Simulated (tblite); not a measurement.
**P$_{23}$H$_{13}$O$_{13}$: frequency calculation**

P$_{23}$H$_{13}$O$_{13}$, computed with GFN2-xTB harmonic vibrations, gas phase (tblite 0.8.0).

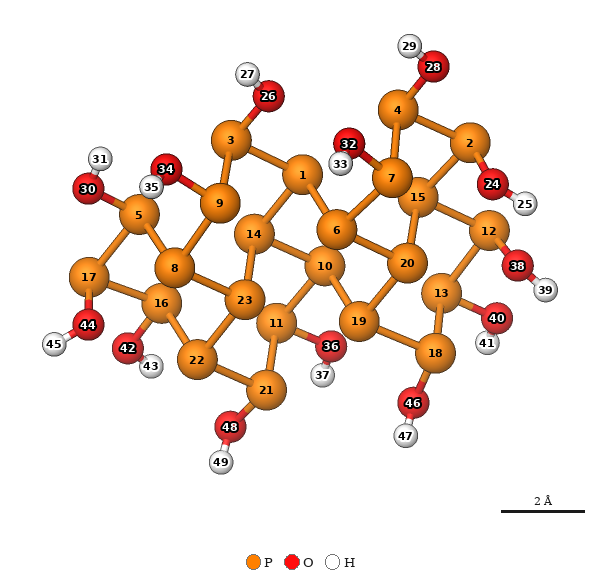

*The input geometry (ball-and-stick view, seen at a tilt; atoms are numbered from 1 in the order of the input).*

Results in brief

| quantity | value |
| --- | --- |
| outcome | converged |
| total energy | −3216.7958 eV |
| zero-point energy | 134.4170 kcal/mol |
| hardware | 4 CPU threads, shared host |
| wall time | 53 s (CPU time 82 s) |
| peak memory | 0.16 GiB |

Input
```
{"job": {"kind": "ir", "xc": "GFN2-xTB", "basis": "xTB"}, "charge": 0, "multiplicity": 1}
P     -1.624170    -1.110969    -0.324917
P     -1.650669    -0.979886    -4.490138
P     -3.206186    -1.167682     1.175391
P     -3.241098    -0.976876    -2.964824
P     -1.552806    -0.988159     3.768337
P     -1.644413     1.037195    -0.913445
P     -3.126442     1.184673    -2.529113
P     -1.604108     1.147389     3.146787
P     -3.274665     0.980028     1.709991
P      1.572673    -1.120508    -0.342554
P      3.186023    -1.163078     1.127550
P      1.529252    -1.109637    -4.447167
P      3.179263    -1.000878    -2.963879
P     -0.017329    -1.074422     1.151338
P     -0.067196    -1.110915    -2.941348
P      1.566002    -0.997930     3.738595
P      0.015858    -0.812297     5.307661
P      3.033367     1.160852    -2.563966
P      1.579536     1.024509    -0.927603
P     -0.037904     1.035905    -2.401327
P      3.255575     0.984316     1.661571
P      1.609297     1.140977     3.126078
P     -0.007680     1.094583     1.659767
O     -1.664745     0.620922    -4.854713
H     -1.005298     0.843334    -5.521520
O     -4.389216    -1.191620     0.040233
H     -5.270664    -1.182367     0.421634
O     -4.468484    -0.949801    -4.049912
H     -5.317488    -0.944627    -3.600388
O     -2.785504    -0.968338     4.834108
H     -3.636962    -1.025688     4.385689
O     -4.549758     1.173024    -1.695121
H     -4.802324     2.055368    -1.412804
O     -4.491305     0.689198     2.809423
H     -4.797239     1.496729     3.230976
O      4.343470    -1.172511    -0.036849
H      5.232127    -1.158328     0.327916
O      1.373717     0.454112    -4.983128
H      2.129931     0.714227    -5.518533
O      4.331606    -0.936342    -4.141844
H      5.207389    -1.067086    -3.770780
O      2.808573    -0.978284     4.795437
H      3.653366    -1.063990     4.340381
O     -0.005062     0.828493     5.528865
H      0.181742     1.067260     6.440824
O      4.471348     1.217711    -1.763591
H      4.661142     2.098374    -1.430835
O      4.495683     0.705000     2.736987
H      4.824605     1.519903     3.126142
```

The first line tells a small driver script what to run in tblite; the rest is the geometry in Å.

Run as:
```bash
OMP_NUM_THREADS=4 python <driver script> task.json out
```

Output
```
mode    cm-1     km/mol
  1      17.5      0.23
  2      26.2      0.55
  3      40.4      0.33
  4      47.9      1.01
  5      50.7      5.83
  6      54.9     10.32
  7      57.3     13.91
  8      63.4      0.63
  9      67.5      8.27
 10      72.4      1.28
 11      74.4      0.65
 12      76.7      1.07
 13      83.2      2.59
 14      88.3      0.97
 15      91.4      0.84
 16      94.1      0.13
 17      95.8      0.16
 18      97.1      0.55
 19     101.4      1.18
 20     105.9      1.12
 21     110.5      1.29
 22     113.6      0.07
 23     118.1      1.78
 24     122.8      2.57
 25     124.3      5.52
 26     129.5      1.61
 27     136.6      3.42
 28     139.8      0.44
 29     142.9      1.59
 30     146.2      6.84
 31     148.9     12.54
 32     153.6      4.37
 33     158.2     18.11
 34     159.5      4.52
 35     165.0     10.36
 36     167.2     17.28
 37     170.2      6.26
 38     173.7     18.33
 39     175.3     49.77
 40     184.2     35.94
 41     185.0      4.99
 42     185.7      7.12
 43     192.1     27.45
 44     198.9     39.63
 45     202.8     12.81
 46     209.4     17.29
 47     211.7     36.53
 48     218.6     65.85
 49     221.4     21.16
 50     225.3     60.16
 51     231.0     36.09
 52     238.9     44.75
 53     240.4     36.51
 54     243.3      3.37
 55     246.8      7.39
 56     248.1     16.70
 57     253.8     41.62
 58     255.8     48.28
 59     262.2      8.21
 60     264.0     10.06
 61     267.8     41.84
 62     268.9     53.67
 63     269.5     10.05
 64     272.4     50.14
 65     272.8      7.57
 66     274.4     96.27
 67     277.7     36.75
 68     279.6     85.41
 69     281.7     30.32
 70     282.7    137.65
 71     291.4      4.28
 72     296.5     49.79
 73     334.3     66.49
 74     341.3     76.82
 75     405.3      4.45
 76     419.5      3.58
 77     427.7      1.48
 78     441.0      2.70
 79     446.2      8.69
 80     448.0      4.72
 81     449.9      4.40
 82     450.9      6.58
 83     454.0      1.45
 84     455.1      8.71
 85     456.6      3.08
 86     456.7     10.28
 87     458.7     15.15
 88     459.2      0.65
 89     463.0      1.40
 90     468.8      2.04
 91     472.1      1.96
 92     472.3      5.02
 93     476.5      2.82
 94     479.1     33.22
 95     482.9      7.95
 96     483.8     14.66
 97     484.4      1.12
 98     488.4      0.93
 99     491.2     17.76
100     495.1     20.76
101     497.4     10.16
102     506.9      0.51
103     720.6     37.35
104     724.7    121.79
105     725.3    131.54
106     737.2     79.11
107     746.2    156.32
108     752.4     66.43
109     760.5      5.38
110     762.8    153.49
111     771.0     83.95
112     775.7    392.11
113     784.6    526.52
114     786.0     38.71
115     788.6    246.09
116     933.7    167.06
117     935.1     41.56
118     937.2    241.54
119     939.1     33.38
120     941.8     30.48
121     948.9    110.36
122     949.3     59.61
123     952.2    140.49
124     956.9     56.88
125     957.4    177.01
126     961.1    291.99
127     964.4    112.42
128     967.8    397.05
129    3487.4     23.29
130    3497.5     42.49
131    3498.5     18.49
132    3527.3     37.92
133    3544.0     52.74
134    3545.5     29.96
135    3546.5     74.12
136    3546.6     28.78
137    3548.7     33.17
138    3550.1     37.29
139    3552.9     21.98
140    3556.2     26.41
141    3560.7     37.11
```

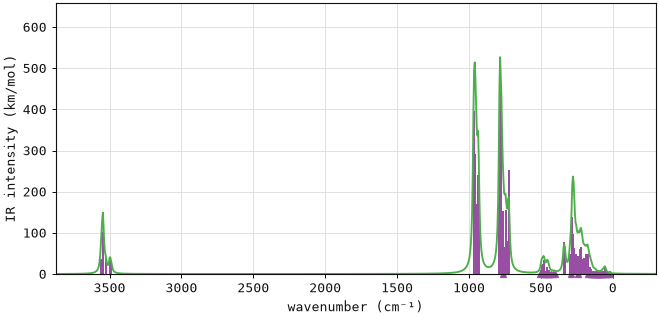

*Harmonic infrared spectrum, unscaled: sticks (degenerate modes added up, dark ones marked on the axis) with a Lorentzian envelope of 16 cm⁻¹ full width, scaled to the tallest stick.*

141 modes from 18 to 3561 cm⁻¹, none imaginary. The strongest line is at 785 cm⁻¹ (527 km/mol).

Hardware: 4 threads of Arm Neoverse N1. The machine was shared with other jobs.
